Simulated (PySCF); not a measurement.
## Electronic structure of C4H7BO3 (SMILES OB(O)C1=COCC1) in real space

Input

```
{"job": {"kind": "nmr", "xc": "PBE0", "basis": "pcSseg-1"}, "charge": 0, "multiplicity": 1}
O      2.402753     1.253020     0.804558
B      1.717354     0.216617     0.235506
O      2.433921    -0.830600    -0.232517
C      0.167890     0.177700     0.099966
C     -0.731857     1.086527     0.487945
O     -2.028893     0.790396     0.241131
C     -2.065220    -0.487405    -0.400617
C     -0.606840    -0.963089    -0.530630
H      1.876719     1.979901     1.128529
H      3.378381    -0.727671    -0.110188
H     -0.584995     2.036280     0.973787
H     -2.557428    -0.363129    -1.369774
H     -2.673300    -1.155196     0.216843
H     -0.425389    -1.896445     0.002141
H     -0.307508    -1.108917    -1.568593
```

Launched as:

```sh
OMP_NUM_THREADS=1 python probes_run.py task.json out
```

Geometry: GFN2-xTB.

These are results of PBE0/pcSseg-1, SCF density, gas phase, non-relativistic in PySCF 2.14.0, not measurements.

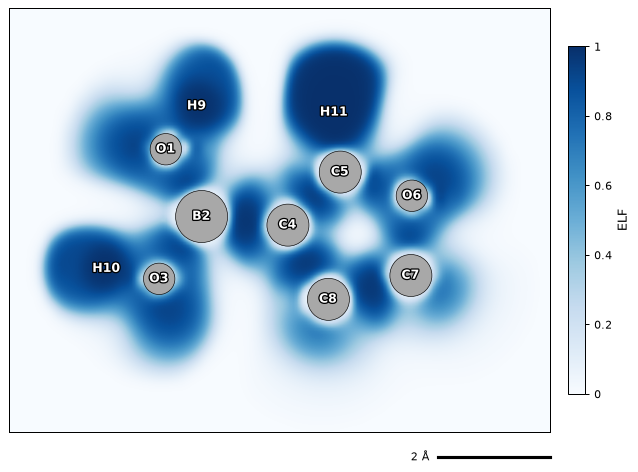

Figure 1. ELF on the plane of atoms C5, O6 and C7. Grey discs cover the atomic cores.

Q: Interpret the plot.

A:
- The section cuts through O, B, C and H sites.
- C–C (1.34 Å): the ELF peaks at about 0.90 between the atoms; a short, multiple covalent bond.
- B–O (1.35 Å): the ELF peaks at about 0.90 between the atoms, as expected for a short, strongly polar bond.
- C–O (1.35 Å): the ELF peaks at about 0.90 between the atoms; a shared but strongly polarised pair.
- C–B (1.56 Å): the ELF peaks at about 1 between the atoms (a shared electron pair).
- O–H (0.95 Å): the ELF climbs to about 1 towards the hydrogen, as it does in any bond to H: a covalent bond by its length.
- The ELF also peaks beside O3, O6 and O1, away from the bonds: lone-pair regions.

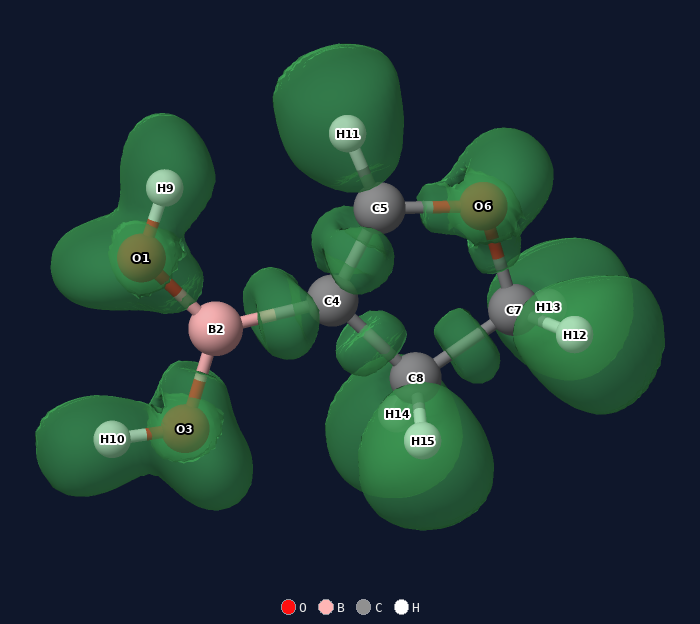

Figure 2. Isosurface of the ELF at 0.75 (green), seen at an oblique angle. Core shells and regions of very low density are left out.

Q: Where are the electrons localised?

A: The ELF exceeds this value in one region between bonded B–C atoms (shared pairs), three regions between bonded C–C atoms (shared pairs), five regions around hydrogen nuclei, one region on O in which the atom's valence shell and bonds are merged and two joined regions spread over several atoms (H, O), in which their bonds and any lone pairs are merged.

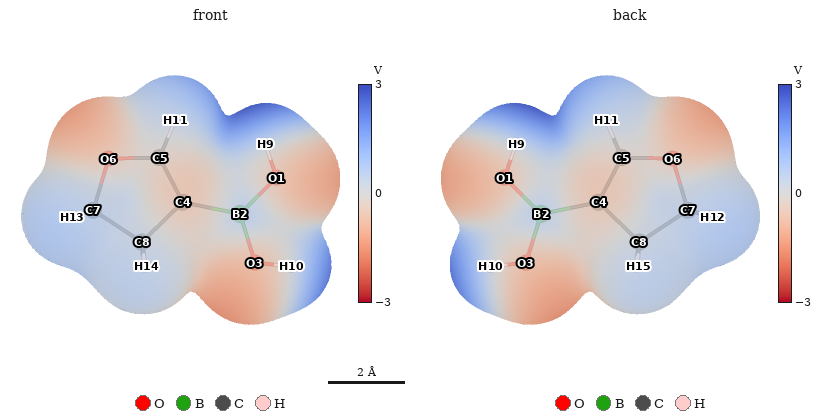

Figure 3. The molecular electrostatic potential painted on the density surface at 0.002 e/bohr³, seen from the front and from behind; red is negative and blue positive.

Q: Which sites attract a positive test charge, and which a negative one?

A: A positive charge is drawn to the negative regions and a negative charge to the positive ones. The most negative region (about −1.4 V, or −32 kcal/mol for a unit charge) lies over O3, the most positive (about +2.6 V, or +60 kcal/mol for a unit charge) over H9. O3 is a likely acceptor of a hydrogen bond.

Q: What dipole moment does the calculation give?

A: Its dipole moment is 0.39 D.

Time and hardware: the PBE0/pcSseg-1 NMR shielding run behind this (15 atoms in its input) took 30 s (wall time) on one thread of Arm Neoverse V1, with a peak memory of 0.76 GiB. The host was shared with other jobs.
